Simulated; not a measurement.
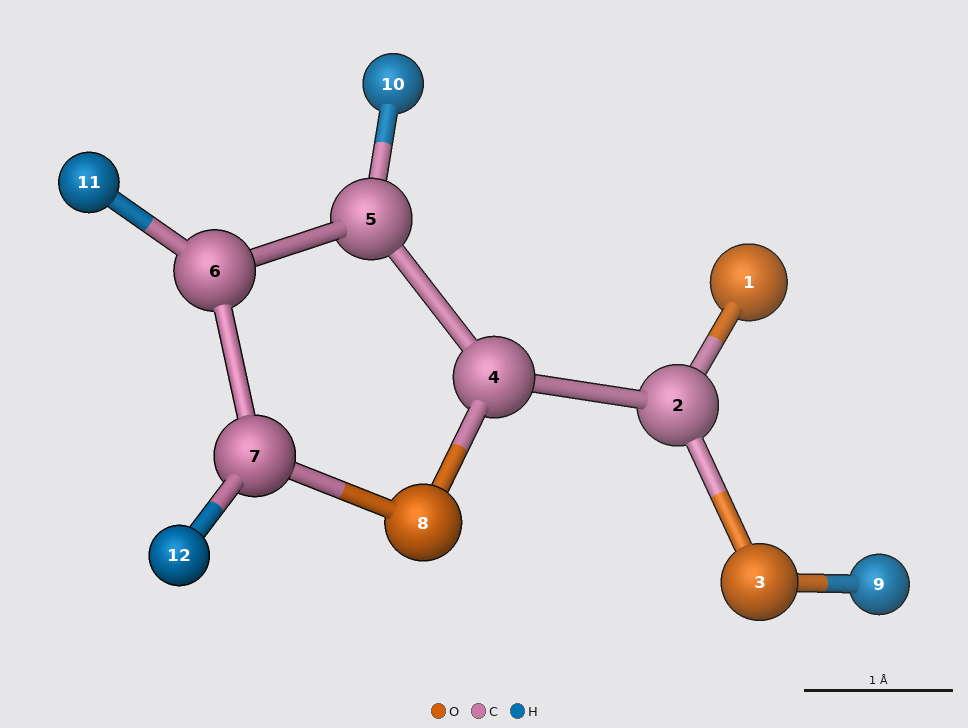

Source: calculation with the program.

Atoms carry their numbers in the input. State: charge +1, doublet. Geometry: the geometry of the neutral molecule.

What are the angles O1–C2–O3, O1–C2–C4, C2–O3–H9, C2–C4–O8, O3–C2–C4, C4–C5–C6, C4–C5–H10, C5–C6–C7, C6–C7–O8, C6–C7–H12, C7–C6–H11, O8–C7–H12?

```json
{"angle": "O1–C2–O3", "degrees": "123.5"}
{"angle": "O1–C2–C4", "degrees": "123.4"}
{"angle": "C2–O3–H9", "degrees": "106.0"}
{"angle": "C2–C4–O8", "degrees": "120.0"}
{"angle": "O3–C2–C4", "degrees": "113.1"}
{"angle": "C4–C5–C6", "degrees": "106.1"}
{"angle": "C4–C5–H10", "degrees": "125.4"}
{"angle": "C5–C6–C7", "degrees": "105.8"}
{"angle": "C6–C7–O8", "degrees": "111.0"}
{"angle": "C6–C7–H12", "degrees": "133.0"}
{"angle": "C7–C6–H11", "degrees": "126.5"}
{"angle": "O8–C7–H12", "degrees": "116.0"}
```

The PBE-D4/def2-TZVPP run behind this (12 atoms in its input) took 7.5 s of wall time on one NVIDIA H100 GPU, with 2 threads of AMD EPYC 7R13. The host and GPU were shared, and the program was a development build.
